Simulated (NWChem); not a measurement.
## Run report: MoH₄, energy and gradient calculation

System: MoH₄, SMILES [H][Mo]([H])([H])[H].
Method: BLYP/STO-3G, RKS (NWChem 7.3.0).

The run did not end well. The geometry comes from this level: GFN2-xTB.

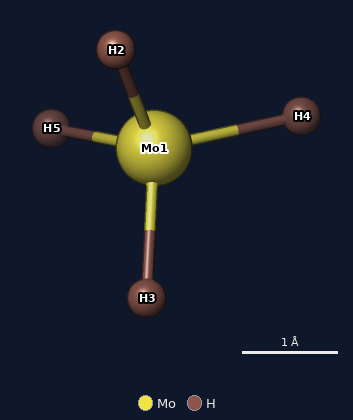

The structure as given in the input (ball-and-stick view, seen at a tilt; atoms are numbered from 1 in the order of the input). Sticks mark near contacts. Bond lengths as drawn: H–Mo 1.67 Å.

Input
```python
from ase.io import read
from ase.calculators.nwchem import NWChem

mol = read('calc.xyz')

calc = NWChem(
    label='calc',
    theory='dft',
    memory='2200 mb',
    basis='STO-3G',
    basispar='spherical bse',
    dft={'xc': 'becke88 lyp', 'mult': '1', 'grid': 'xfine', 'convergence': 'energy 1e-08', 'iterations': '100', 'mulliken': None},
)
mol.calc = calc

forces = mol.get_forces()
print("Total energy (eV):", round(mol.get_potential_energy(), 6))
print("forces (eV/A):")
for s, f in zip(mol.symbols, forces):
    print(f"{s:2s} {f[0]:10.5f} {f[1]:10.5f} {f[2]:10.5f}")
print("dipole (e A):", mol.get_dipole_moment().round(4))
```

File calc.xyz
```
5
MoH4
Mo    -0.001240     0.001980    -0.001290
H      0.011010    -0.018680     1.672620
H      1.573510     0.008210    -0.566310
H     -0.797410     1.371560    -0.539310
H     -0.785860    -1.363070    -0.565700
```

File calc.nwi
```
title "calc"

permanent_dir calc

scratch_dir calc

start calc

geometry units angstrom nocenter noautosym noautoz
  Mo -1.2400000000000000e-03 1.9800000000000000e-03 -1.2899999999999999e-03
  H  1.1010000000000001e-02 -1.8679999999999999e-02 1.6726200000000000e+00
  H  1.5735100000000000e+00 8.2100000000000003e-03 -5.6630999999999998e-01
  H  -7.9740999999999995e-01 1.3715599999999999e+00 -5.3930999999999996e-01
  H  -7.8586000000000000e-01 -1.3630700000000000e+00 -5.6569999999999998e-01
end

memory 2200 mb

basis spherical bse noprint
   * library STO-3G
end

dft
  xc becke88 lyp
  mult 1
  grid xfine
  convergence energy 1e-08
  iterations 100
  mulliken
end

task dft gradient
```

Run on 1 thread of AMD EPYC (Zen 5), 16 GiB of memory available, shared host.

Launch command:
```bash
export ASE_NWCHEM_COMMAND="nwchem PREFIX.nwi > PREFIX.nwo"
python run.py
```

Output
```
0:dft gradient failed:Received an Error in Communication
--------------------------------------------------------------------------
MPI_ABORT was invoked on rank 0 in communicator MPI COMM 3 DUP FROM 0
  Proc: [[1017,0],0]
  Errorcode: -1

NOTE: invoking MPI_ABORT causes Open MPI to kill all MPI processes.
You may or may not see output from other processes, depending on
exactly when Open MPI kills them.
--------------------------------------------------------------------------
ase.calculators.calculator.CalculationFailed: Calculator "nwchem" failed with command "nwchem calc.nwi > calc.nwo" failed in . with error code 255
```

Outcome

| quantity | value |
| --- | --- |
| outcome | not converged |
| basis functions | 31 |
| wall time | 29 s |
| peak memory | 0.13 GiB |

Diagnosis

The run did not converge. Its last values are not results. Notes on the run: dft gradient failed.
